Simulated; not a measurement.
# Se on W(100): change of the work function

Wanted: Δφ(θ) for Se/W(100), starting from the hollow site.

Calculated with an electronic-structure code; plane-wave DFT, PBE, built-in PAW.

### Step 1. Set-up

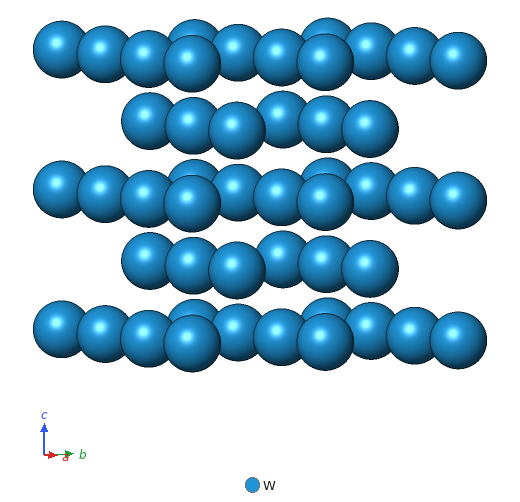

Start, viewed from the side, with the c axis up; tungsten blue. 3×2×1 cells are drawn. Some periodic images of atoms are drawn too.

The cell holds 5 atoms: 5 W. Its edges and angles: a = 3.160 Å, b = 3.160 Å, c = 24.320 Å, α = 90.0°, β = 90.0°, γ = 90.0°. Vacuum lies along c.

### Step 2. The clean slab

The bare slab comes first, as the zero from which every change is counted. The two lowest layers are held at bulk places and the upper ones relax. The dipole correction removes the false field that a one-sided slab makes across the periodic vacuum, so each face gets a flat vacuum level of its own.

File input.yaml:

```yaml
crystal:
  lattice:
    - [3.16, 0.0, 0.0]
    - [0.0, 3.16, 0.0]
    - [0.0, 0.0, 24.32]
  atoms:
    - { symbol: W, position: [0.0, 0.0, 0.3700657895] }
    - { symbol: W, position: [0.5, 0.5, 0.4350328947] }
    - { symbol: W, position: [0.0, 0.0, 0.5] }
    - { symbol: W, position: [0.5, 0.5, 0.5649671053] }
    - { symbol: W, position: [0.0, 0.0, 0.6299342105] }
kpoints:
  mp_grid: { grid: [12, 12, 1] }
hamiltonian:
  xc: pbe
scf:
  occupations: { method: fermi_dirac, width: 0.1 }
  convergence: { dr2_threshold: 1.0e-08 }
efield:
  axis: 3
  dipole_correction: true
  ramp_position: 0.97
  ramp_width: 0.06
relax:
  f_tol: 0.02
  max_steps: 60
  constraints: [{ sites: [0, 1] }]
output:
  write_potential: true
  write_density: true
  volumetric_format: npy
```

Run with:

```sh
dft run input.yaml --threads 4 --pin off --max-ram 6144MiB --backend cpu --events-out ev --progress --plain --runs-dir out
```

Numbers of over 12 decimals in the logs are rounded to 6 here.

The program printed:

```text
Engine: dft, aarch64-unknown-linux-gnu
Pseudopotentials: kind: paw
Pseudopotential: W, paw, valence charge 14, recommended cutoff 420 eV (normal), W.paw
Functional definition: PBE
  parameter kappa = 0.804
  parameter beta = 0.066725
  exchange = pbe_x(kappa = kappa, mu = beta*pi^2/3)
  correlation = pbe_c(beta = beta)
Crystal: 5 atoms, lattice volume = 242.850 Å³
Basis set: ecut = 420 eV, 4785 PW (Γ), exchange–correlation on 48×48×360 points (8 copies of the dense FFT grid, shifted against one another)
Bands: 42, of which v1, the nominal top of the filled ones, is band 35 counted from 1 (34 counted from 0)
Symmetry: 8 space group operations
k-points: 28 of 144
Non-local potential: W, projectors of the file, l = 0: 3, l = 1: 2, l = 2: 2, l = 3: 1
PAW form: soft (Blöchl's): semilocal exchange-correlation on the pseudo side does not see the compensation charge
PAW one-centre angular grid: W, 590 points (default); XC on 64 Gauss nodes
Initial density: superposition of atomic densities (neutral atoms: chi_scale 0, normalization atom), corrected by the library's trained network
Initial wavefunctions: pseudopotential atomic-orbital guess
Functional: x = pbe(κ = 0.804, μ = 0.219515), c = pbe(β = 0.066725)
SCF iter   1: F=—  HF=-51918.951096 eV  |F-HF|=—  |Δ(HF+E_count)|=         —  Δρ=5.95e-3  dr2=2.55e-1  ethr=1.77e-3  p=0.000 e·Å  D=6.81e-15 V/Å  ΔV_dip=-0.00 eV  dr2_dipole=1.36e-7  V_vac-E_F(+/−)=4.35/4.35 eV  ⟨swp⟩=8.6  Hψ=5700  notcnv=0
efield: sawtooth ramp at fractional position 0.9700 (set: `efield.ramp_position`, or a place that a band, a saddle search or an elastic batch's reference lends), width 0.0600; the density the first Hamiltonian is built on has a dipole p = 0.000 e·Å; the dipole correction subtracts the counter field D = 6.81e-15 V/Å, which shifts the + side's vacuum level by -0.00 eV against the − side's; the planar-averaged density in the ramp window peaks in size at 1.3e-5 e/Å³
preconditioner: auto → LDOS  [metal: Δε(μ)=0.012 eV  Ē_g=4.218 eV  σ=0.100 eV  W_gap=0.03  n_scr=44 (ndim 8)  ℏωp=13.1 eV  f_vac=0.578  D(μ)=6.08/eV (n_scr^D=36)  β→1.0]
SCF iter   2: F=—  HF=-51918.934199 eV  |F-HF|=—  |Δ(HF+E_count)|=   1.69e-2  Δρ=4.40e-3  dr2=1.09e-1  ethr=3.64e-4  p=0.000 e·Å  D=4.17e-6 V/Å  ΔV_dip=-0.00 eV  dr2_dipole=3.08e-7  V_vac-E_F(+/−)=4.26/4.26 eV  ⟨swp⟩=2.3  Hψ=2028  notcnv=0
SCF iter   3: F=—  HF=-51918.923002 eV  |F-HF|=—  |Δ(HF+E_count)|=   1.12e-2  Δρ=1.09e-3  dr2=7.42e-3  ethr=1.56e-4  p=0.000 e·Å  D=2.29e-6 V/Å  ΔV_dip=-0.00 eV  dr2_dipole=1.82e-8  V_vac-E_F(+/−)=4.26/4.26 eV  ⟨swp⟩=2.0  Hψ=1782  notcnv=0
SCF iter   4: F=—  HF=-51918.923165 eV  |F-HF|=—  |Δ(HF+E_count)|=   1.63e-4  Δρ=3.17e-4  dr2=3.30e-4  ethr=1.06e-5  p=0.000 e·Å  D=1.72e-6 V/Å  ΔV_dip=-0.00 eV  dr2_dipole=1.10e-9  V_vac-E_F(+/−)=4.24/4.24 eV  ⟨swp⟩=2.3  Hψ=1596  notcnv=0
SCF iter   5: F=—  HF=-51918.923261 eV  |F-HF|=—  |Δ(HF+E_count)|=   9.64e-5  Δρ=1.24e-4  dr2=3.15e-5  ethr=4.72e-7  p=0.000 e·Å  D=1.00e-6 V/Å  ΔV_dip=-0.00 eV  dr2_dipole=1.38e-10  V_vac-E_F(+/−)=4.23/4.23 eV  ⟨swp⟩=3.1  Hψ=2006  notcnv=0
SCF iter   6: F=—  HF=-51918.923293 eV  |F-HF|=—  |Δ(HF+E_count)|=   3.16e-5  Δρ=4.17e-5  dr2=4.78e-6  ethr=4.50e-8  p=0.000 e·Å  D=1.96e-7 V/Å  ΔV_dip=-0.00 eV  dr2_dipole=5.97e-16  V_vac-E_F(+/−)=4.23/4.23 eV  ⟨swp⟩=2.6  Hψ=2033  notcnv=0
SCF iter   7: F=—  HF=-51918.923579 eV  |F-HF|=—  |Δ(HF+E_count)|=   2.87e-4  Δρ=1.09e-5  dr2=2.41e-7  ethr=6.83e-9  p=0.000 e·Å  D=5.72e-8 V/Å  ΔV_dip=-0.00 eV  dr2_dipole=9.73e-12  V_vac-E_F(+/−)=4.23/4.23 eV  ⟨swp⟩=3.0  Hψ=2273  notcnv=0
SCF iter   8: F=—  HF=-51918.923580 eV  |F-HF|=—  |Δ(HF+E_count)|=   8.23e-7  Δρ=2.94e-6  dr2=3.54e-8  ethr=3.44e-10  p=-0.000 e·Å  D=-2.19e-9 V/Å  ΔV_dip=0.00 eV  dr2_dipole=1.09e-13  V_vac-E_F(+/−)=4.23/4.23 eV  ⟨swp⟩=3.1  Hψ=2343  notcnv=0
SCF iter   9: F=-51918.923580 eV  HF=-51918.923580 eV  |F-HF|=8.37e-9  |Δ(HF+E_count)|=   5.98e-8  Δρ=8.67e-7  dr2=5.35e-9  ethr=1.43e-11  p=-0.000 e·Å  D=-1.94e-8 V/Å  ΔV_dip=0.00 eV  dr2_dipole=1.47e-12  V_vac-E_F(+/−)=4.23/4.23 eV  ⟨swp⟩=11.4  Hψ=8999  notcnv=0
SCF 1 converged in 9 iterations: F = -51918.923580 eV  dr2 = 5.35e-9
  greatest PAW one-centre occupation: 1.000 electrons in one spin orbital (limit 2), on the W atom at site 0 (counted from 0), in its partial waves of l = 0
relax step   1: F+E_penalty+E_count = -51918.92358024 eV  Δ(F+E_penalty+E_count) = +0.000e0 eV  max|allowed force component| = 1.592e0 eV/Å  Δτ_max = 0.0000 Å  (9 SCF iters, accepted)
Initial density: handed on by an earlier stage of this run
Initial wavefunctions: those handed on with the density
SCF iter   1: F=—  HF=-51918.860680 eV  |F-HF|=—  |Δ(HF+E_count)|=         —  Δρ=1.54e-2  dr2=6.16e0  ethr=3.10e-3  p=-0.000 e·Å  D=-1.58e-7 V/Å  ΔV_dip=0.00 eV  dr2_dipole=1.87e0  V_vac-E_F(+/−)=4.30/4.30 eV  ⟨swp⟩=6.5  Hψ=3751  notcnv=0
efield: sawtooth ramp at fractional position 0.9700 (set: `efield.ramp_position`, or a place that a band, a saddle search or an elastic batch's reference lends), width 0.0600; the density the first Hamiltonian is built on has a dipole p = -0.000 e·Å; the dipole correction subtracts the counter field D = -1.58e-7 V/Å, which shifts the + side's vacuum level by +0.00 eV against the − side's; the planar-averaged density in the ramp window peaks in size at 1.5e-6 e/Å³
preconditioner: auto → LDOS  [metal: Δε(μ)=0.006 eV  Ē_g=4.379 eV  σ=0.100 eV  W_gap=0.01  n_scr=44 (ndim 8)  ℏωp=13.1 eV  f_vac=0.587  D(μ)=5.24/eV (n_scr^D=14)  β→1.0]
SCF iter   2: F=—  HF=-51918.713984 eV  |F-HF|=—  |Δ(HF+E_count)|=   1.47e-1  Δρ=5.16e-3  dr2=4.47e-1  ethr=3.10e-3  p=0.010 e·Å  D=7.11e-3 V/Å  ΔV_dip=-0.17 eV  dr2_dipole=4.53e-2  V_vac-E_F(+/−)=4.02/4.20 eV  ⟨swp⟩=2.5  Hψ=1825  notcnv=0
SCF iter   3: F=—  HF=-51918.691290 eV  |F-HF|=—  |Δ(HF+E_count)|=   2.27e-2  Δρ=2.17e-3  dr2=7.74e-2  ethr=6.38e-4  p=0.001 e·Å  D=9.34e-4 V/Å  ΔV_dip=-0.02 eV  dr2_dipole=4.37e-3  V_vac-E_F(+/−)=4.21/4.23 eV  ⟨swp⟩=2.5  Hψ=1825  notcnv=0
SCF iter   4: F=—  HF=-51918.684666 eV  |F-HF|=—  |Δ(HF+E_count)|=   6.62e-3  Δρ=4.62e-4  dr2=2.96e-3  ethr=1.11e-4  p=0.004 e·Å  D=2.87e-3 V/Å  ΔV_dip=-0.07 eV  dr2_dipole=7.96e-4  V_vac-E_F(+/−)=4.16/4.23 eV  ⟨swp⟩=2.2  Hψ=1741  notcnv=0
SCF iter   5: F=—  HF=-51918.684365 eV  |F-HF|=—  |Δ(HF+E_count)|=   3.01e-4  Δρ=1.49e-4  dr2=1.60e-4  ethr=4.23e-6  p=0.004 e·Å  D=3.15e-3 V/Å  ΔV_dip=-0.08 eV  dr2_dipole=3.00e-6  V_vac-E_F(+/−)=4.15/4.23 eV  ⟨swp⟩=2.4  Hψ=1933  notcnv=0
[...]
SCF iter   6: F=—  HF=-51919.034438 eV  |F-HF|=—  |Δ(HF+E_count)|=   2.45e-6  Δρ=3.86e-5  dr2=9.60e-6  ethr=8.13e-8  p=0.007 e·Å  D=5.01e-3 V/Å  ΔV_dip=-0.12 eV  dr2_dipole=2.38e-6  V_vac-E_F(+/−)=4.13/4.25 eV  ⟨swp⟩=2.0  Hψ=1754  notcnv=0
SCF iter   7: F=—  HF=-51919.034732 eV  |F-HF|=—  |Δ(HF+E_count)|=   2.94e-4  Δρ=1.68e-5  dr2=1.14e-6  ethr=1.37e-8  p=0.006 e·Å  D=4.83e-3 V/Å  ΔV_dip=-0.12 eV  dr2_dipole=2.79e-7  V_vac-E_F(+/−)=4.13/4.25 eV  ⟨swp⟩=2.3  Hψ=1674  notcnv=0
SCF iter   8: F=—  HF=-51919.034732 eV  |F-HF|=—  |Δ(HF+E_count)|=   3.20e-7  Δρ=6.21e-6  dr2=1.03e-7  ethr=1.62e-9  p=0.006 e·Å  D=4.79e-3 V/Å  ΔV_dip=-0.12 eV  dr2_dipole=1.66e-10  V_vac-E_F(+/−)=4.13/4.25 eV  ⟨swp⟩=2.5  Hψ=1992  notcnv=0
SCF iter   9: F=—  HF=-51919.034733 eV  |F-HF|=—  |Δ(HF+E_count)|=   1.32e-7  Δρ=2.55e-6  dr2=3.68e-8  ethr=1.43e-11  p=0.006 e·Å  D=4.77e-3 V/Å  ΔV_dip=-0.12 eV  dr2_dipole=6.24e-10  V_vac-E_F(+/−)=4.13/4.25 eV  ⟨swp⟩=12.2  Hψ=9836  notcnv=0
SCF iter  10: F=-51919.034733 eV  HF=-51919.034733 eV  |F-HF|=8.15e-9  |Δ(HF+E_count)|=   8.21e-9  Δρ=7.82e-7  dr2=2.91e-9  ethr=1.43e-11  p=0.006 e·Å  D=4.77e-3 V/Å  ΔV_dip=-0.12 eV  dr2_dipole=2.47e-11  V_vac-E_F(+/−)=4.13/4.25 eV  ⟨swp⟩=9.2  Hψ=8766  notcnv=0
SCF 3 converged in 10 iterations: F = -51919.034733 eV  dr2 = 2.91e-9
relax step   3: F+E_penalty+E_count = -51919.03473260 eV  Δ(F+E_penalty+E_count) = -1.112e-1 eV  max|allowed force component| = 2.016e-1 eV/Å  Δτ_max = 0.0990 Å  (10 SCF iters, accepted)
SCF iter   1: F=—  HF=-51919.036582 eV  |F-HF|=—  |Δ(HF+E_count)|=         —  Δρ=7.31e-4  dr2=7.74e-3  ethr=3.62e-4  p=0.006 e·Å  D=4.77e-3 V/Å  ΔV_dip=-0.12 eV  dr2_dipole=1.41e-3  V_vac-E_F(+/−)=4.13/4.25 eV  ⟨swp⟩=1.9  Hψ=1723  notcnv=0
efield: sawtooth ramp at fractional position 0.9700 (set: `efield.ramp_position`, or a place that a band, a saddle search or an elastic batch's reference lends), width 0.0600; the density the first Hamiltonian is built on has a dipole p = 0.006 e·Å; the dipole correction subtracts the counter field D = 4.77e-3 V/Å, which shifts the + side's vacuum level by -0.12 eV against the − side's; the planar-averaged density in the ramp window peaks in size at 2.1e-6 e/Å³
preconditioner: auto → LDOS  [metal: Δε(μ)=0.017 eV  Ē_g=4.256 eV  σ=0.100 eV  W_gap=0.04  n_scr=44 (ndim 8)  ℏωp=13.1 eV  f_vac=0.581  D(μ)=6.09/eV (n_scr^D=36)  β→1.0]
SCF iter   2: F=—  HF=-51919.036463 eV  |F-HF|=—  |Δ(HF+E_count)|=   1.19e-4  Δρ=4.41e-4  dr2=2.28e-3  ethr=1.11e-5  p=0.006 e·Å  D=4.44e-3 V/Å  ΔV_dip=-0.11 eV  dr2_dipole=2.62e-5  V_vac-E_F(+/−)=4.14/4.25 eV  ⟨swp⟩=2.0  Hψ=1771  notcnv=0
SCF iter   3: F=—  HF=-51919.036284 eV  |F-HF|=—  |Δ(HF+E_count)|=   1.79e-4  Δρ=1.27e-4  dr2=1.73e-4  ethr=3.26e-6  p=0.006 e·Å  D=4.65e-3 V/Å  ΔV_dip=-0.11 eV  dr2_dipole=2.42e-8  V_vac-E_F(+/−)=4.14/4.25 eV  ⟨swp⟩=2.1  Hψ=1634  notcnv=0
SCF iter   4: F=—  HF=-51919.036259 eV  |F-HF|=—  |Δ(HF+E_count)|=   2.49e-5  Δρ=2.81e-5  dr2=2.75e-6  ethr=2.47e-7  p=0.006 e·Å  D=4.59e-3 V/Å  ΔV_dip=-0.11 eV  dr2_dipole=2.07e-8  V_vac-E_F(+/−)=4.14/4.25 eV  ⟨swp⟩=3.1  Hψ=1945  notcnv=0
SCF iter   5: F=—  HF=-51919.036537 eV  |F-HF|=—  |Δ(HF+E_count)|=   2.78e-4  Δρ=1.20e-5  dr2=5.50e-7  ethr=3.93e-9  p=0.006 e·Å  D=4.56e-3 V/Å  ΔV_dip=-0.11 eV  dr2_dipole=7.15e-9  V_vac-E_F(+/−)=4.14/4.25 eV  ⟨swp⟩=2.9  Hψ=2276  notcnv=0
SCF iter   6: F=—  HF=-51919.036538 eV  |F-HF|=—  |Δ(HF+E_count)|=   4.48e-7  Δρ=5.04e-6  dr2=1.34e-7  ethr=7.85e-10  p=0.006 e·Å  D=4.56e-3 V/Å  ΔV_dip=-0.11 eV  dr2_dipole=2.24e-9  V_vac-E_F(+/−)=4.14/4.25 eV  ⟨swp⟩=2.3  Hψ=1805  notcnv=0
SCF iter   7: F=—  HF=-51919.036538 eV  |F-HF|=—  |Δ(HF+E_count)|=   1.56e-7  Δρ=1.69e-6  dr2=1.86e-8  ethr=1.91e-10  p=0.006 e·Å  D=4.56e-3 V/Å  ΔV_dip=-0.11 eV  dr2_dipole=2.72e-10  V_vac-E_F(+/−)=4.14/4.25 eV  ⟨swp⟩=2.4  Hψ=1669  notcnv=0
SCF iter   8: F=-51919.036538 eV  HF=-51919.036538 eV  |F-HF|=9.17e-10  |Δ(HF+E_count)|=   2.06e-8  Δρ=2.85e-7  dr2=4.76e-10  ethr=1.43e-11  p=0.006 e·Å  D=4.56e-3 V/Å  ΔV_dip=-0.11 eV  dr2_dipole=4.89e-11  V_vac-E_F(+/−)=4.14/4.25 eV  ⟨swp⟩=11.2  Hψ=8810  notcnv=0
SCF 4 converged in 8 iterations: F = -51919.036538 eV  dr2 = 4.76e-10
relax step   4: F+E_penalty+E_count = -51919.03653794 eV  Δ(F+E_penalty+E_count) = -1.805e-3 eV  max|allowed force component| = 1.013e-2 eV/Å  Δτ_max = 0.0132 Å  (8 SCF iters, accepted)
NSCF: frozen V_eff on 28 k-points
the band table was solved once a step of the walk had ended and its energy, with any forces and stress, was formed, with the checks that follow a solve (5706 applications of the Hamiltonian). They found nothing against the state; the energy, forces and stress were not computed again (output.eigenvalues in the input reference)
WARN: The output density's exchange-correlation potential varies sharply where the density is thin. Do not read a vacuum level from v_tot or v_xc, or from such a field of the output density. On a cell that repeats whose density bears no net charge and no dipole along the vacuum's axis use v_es (v_loc + v_h of the components); under efield.dipole_correction with no amplitude use v_es + v_field, which holds any externa [...]
SCF converged after 8 iterations
Free energy (F): -51919.036538 eV
Harris-Foulkes:  -51919.036538 eV  (|F-HF|=9.17e-10)
Internal energy: -51918.841452 eV  (E = F + TS)
E sigma→0 (E₀):  -51918.938995 eV
Entropy (-TS):   -0.195086 eV (-39.017 meV/atom)
Fermi energy:    4.625999 eV
Dipole field:    D = 0.004553 V/Å  (p = 0.006111 e·Å, saw-weighted, corrected)
Work function:   Φ+ = 4.1402 eV   Φ− = 4.2509 eV
Levels:          The Fermi level and band energies are counted from a zero that moves with the ramp; work functions are not
--- Per-component energies (eV) ---
  E_band       = -1645.874117
  E_kinetic    = 2239.392053
  E_local      = -86026.431704  (includes V_loc(G=0)·N_el)
  E_nonlocal   = 8.030762
  E_hartree    = 41971.393780
  E_xc         = -1327.462600
  E_vxc        = -1184.410986  (∫ρ·V_xc dr)
  E_paw        = -42812.968297  (= ΣΔE_a)
  E_vpaw       = -625.239658  (= ΣTr[D̂ρ^β])
  E_aug_tail   = -0.000292  (compensation charges beyond the density's cutoff)
  E_efield     = 0.000014  (sawtooth field / dipole correction)
  E_vefield    = 0.001484  (∫n·V_field dr)
  E_ewald      = 34029.204834
  E_smearing   = -0.195086  (= −TS)
  E_closure    = -0.000000  (closes the sum)
  Σ components = -51919.036538   (vs F -51919.036538, Δ=0.00e0)
--- Forces (eV/Å), atoms counted from 1 ---
  atom   1  W      0.00000000    -0.00000000     1.17619827
  atom   2  W     -0.00000000     0.00000000    -1.16365842
  atom   3  W      0.00000000     0.00000000     0.00643896
  atom   4  W     -0.00000000     0.00000000    -0.00883341
  atom   5  W     -0.00000000     0.00000000    -0.01013391
  max |Σ_I F_I| component: 1.15e-5 eV/Å
--- Band table (eV; the first three rows and the last of 28) ---
  k-point 0: bands = [... 31 lower, 3.9668, 3.9668, 4.2629, 4.3964, 4.5526, 4.7209, 4.7256, 4.7256, ... 3 higher]
  k-point 1: bands = [... 31 lower, 3.9951, 4.0760, 4.0848, 4.3099, 4.4402, 4.6657, 5.2346, 5.2855, ... 3 higher]
  k-point 2: bands = [... 31 lower, 3.8308, 3.8974, 3.9275, 4.0569, 4.7980, 5.0730, 5.4757, 5.6383, ... 3 higher]
  k-point 27: bands = [... 31 lower, 3.6812, 3.6812, 6.3929, 6.3929, 6.4506, 6.5904, 7.0051, 7.0051, ... 3 higher]
--- Relaxed structure (4 steps of the walk, 3 accepted, 0 SCFs on fresh bases) ---
  F+E_penalty+E_count = -51919.03653794 eV   max|allowed force component| = 1.013e-2 eV/Å
  atoms:
    - { symbol: W, position: [0.0, 0.0, 0.3700657895] }
    - { symbol: W, position: [0.500000, 0.500000, 0.435033] }
    - { symbol: W, position: [0, 0, 0.499966] }
    - { symbol: W, position: [0.500000, 0.500000, 0.567590] }
    - { symbol: W, position: [-5.274927382685451e-18, 0, 0.626407] }
```

It took 24 s on 4 threads of Arm Neoverse V2, shared host; peak memory 0.61 GiB.

Relaxation path:

```csv
step,energy less that of the first step (eV),largest force component (eV/Å)
1,0.0000,1.5923
2,0.2389,2.9711
3,-0.1112,0.2016
4,-0.1130,0.0101
```

Relaxation step 2 was tried and not accepted.

The run keeps the 8 symmetry operations that it works with, so distortions that break them were not tested.

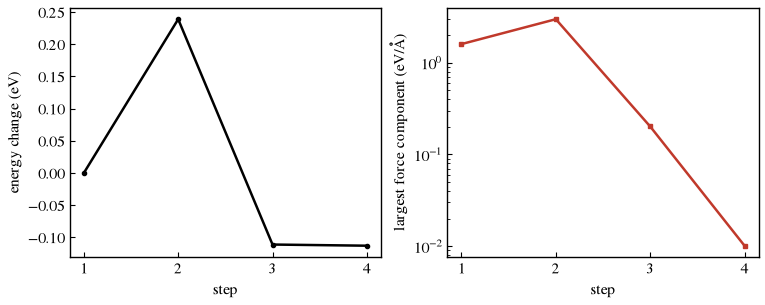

Energy and largest force along the relaxation.

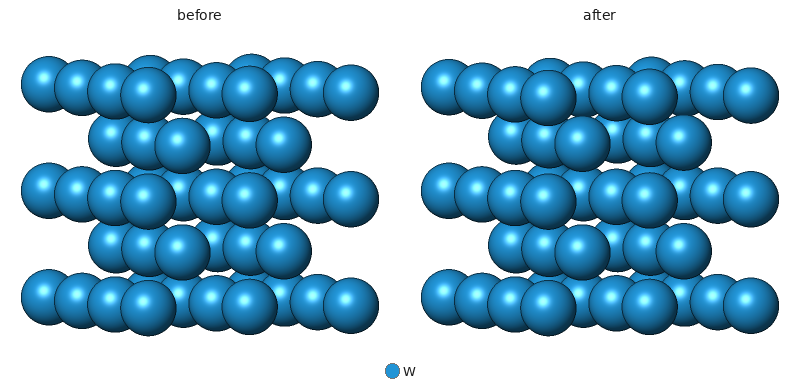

Before and after, at one scale.

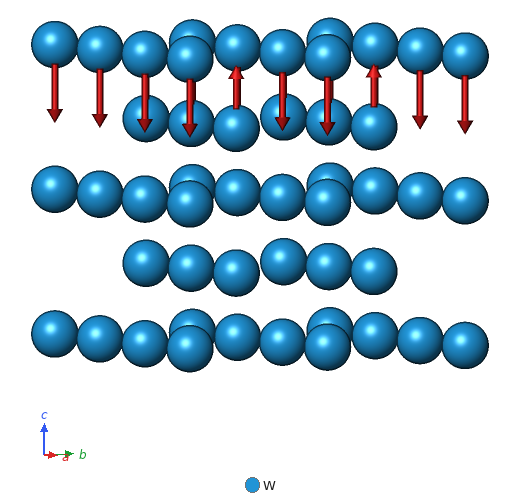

Displacements in the relaxation, exaggerated; the longest in the cell stands for 0.09 Å. 3×2×1 cells are drawn. Some periodic images of atoms are drawn too.

The atoms that moved most (Å):

```
atom     dx     dy      dz  length
  W5  0.000  0.000  -0.086   0.086
  W4  0.000  0.000   0.064   0.064
```

This step gave:

```
energy at zero smearing        : -51918.9390 eV
work function, upper face      : 4.140 eV
work function, lower face      : 4.251 eV
dipole along the normal        : 0.006111 e·Å
step between the vacuum levels : -0.1107 eV
```

Running mean over 1.58 Å of the planar mean; the ramp of the sawtooth is left out. Electron's electrostatic potential energy less the Fermi level against z:

```csv
z (Å),electron's electrostatic potential energy less the Fermi level (eV)
3,4.25
4,4.25
5,4.24
6,4.16
7,3.41
8,-2.58
9,-11.3
10,-12.4
11,-12.6
12,-12.6
13,-12.0
14,-13.4
15,-13.0
16,-5.21
17,2.77
18,3.99
19,4.12
20,4.14
21,4.14
```

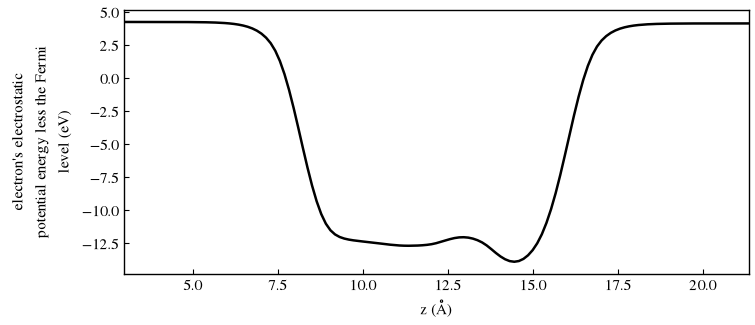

Electron's electrostatic potential energy less the Fermi level against z.

The relaxation took 4 steps and lowered the energy by 0.11 eV; the largest force on the free atoms ends at 0.010 eV/Å.

The work function of the upper face is 4.14 eV.

(Continued in part 2 of 3.)

[Logs are printed without paths, hosts, clocks, repeated set-up lines and the standing remarks that a program may print on its own settings, such as how far it seeks lower states.]

[Hosts, paths, dates, database ids (printed as entryN), source tags and the programs' standing remarks are cut or masked in the printed files.]

[Maps of the electrostatic potential energy from the program leave out the sawtooth potential of an applied field or a dipole correction, so their vacuum need not be flat; planar profiles and work functions include it.]
